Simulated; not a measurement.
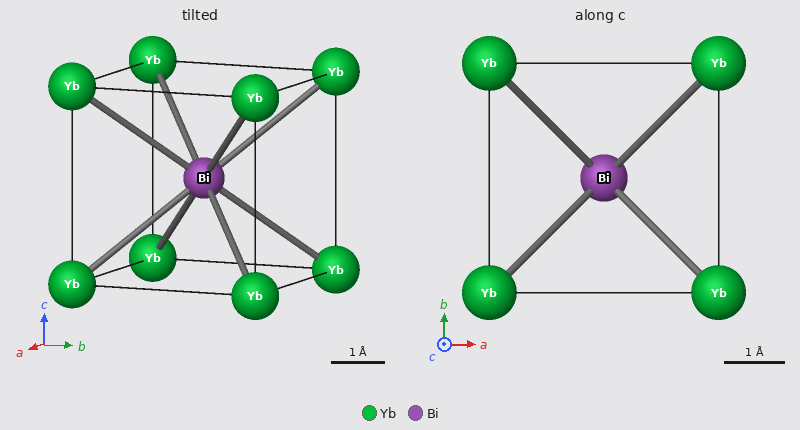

Ball-and-stick drawing of the structure, looking slightly off an axis and along the c axis. The wireframe shows the conventional unit cell.

YbBi, caesium chloride (CsCl, B2) type, space group Pm-3m (No. 221), a = 3.842 Å, b = 3.842 Å, c = 3.842 Å, α = 90.00°, β = 90.00°, γ = 90.00°. Starting structure: a structure type filled with these elements by a generator (whether the compound takes this form wasn't checked). The cell was then set to another volume. It went into a calculation with the program.

This one geometry was computed with an electronic-structure code (DFT, plane waves, PAW) at three levels of theory: LDA+U (U_eff = 7.00 eV on Yb f), LDA with spin-orbit coupling and LDA.

Question: Which level gives the highest pressure at this volume, and what does that say about its equilibrium volume?

Answer: Highest: LDA+U (U_eff = 7.00 eV on Yb f) (0.0 GPa), which points to the largest equilibrium volume. Lowest, with the smallest volume: LDA with spin-orbit coupling (-1.8 GPa) and LDA (-1.6 GPa). Levels within 0.5 GPa of each other can't be told apart.

Question: How does the band gap change with the level of theory?

Answer: All levels give a metal.

Question: Collect the results in a table.

Answer:
| level | cutoff (eV) | k-mesh of the run's cell | gap (eV) | pressure (GPa) |
| --- | --- | --- | --- | --- |
| LDA+U (U_eff = 7.00 eV on Yb f) | 420 | 8×8×8 | metal | 0.0 |
| LDA with spin-orbit coupling | 420 | 8×8×8 | metal | -1.8 |
| LDA | 420 | 8×8×8 | metal | -1.6 |

Gaps are taken on the k-mesh, the band path or extra points of each run.

Wall-clock times with 2 atoms in the input: LDA single point, 1.3 s; LDA+U single point, 5.4 s; LDA single point with spin-orbit coupling, 5 min. They ran on 4 threads of Arm Neoverse V1. Launch command: `dft run input.yaml --threads 4 --pin off --max-ram 9216MiB --backend cpu --events-out ev --progress --plain --runs-dir out`. Each time covers all that its run computed. The hosts were shared, so the times are rough. The program was a development build.
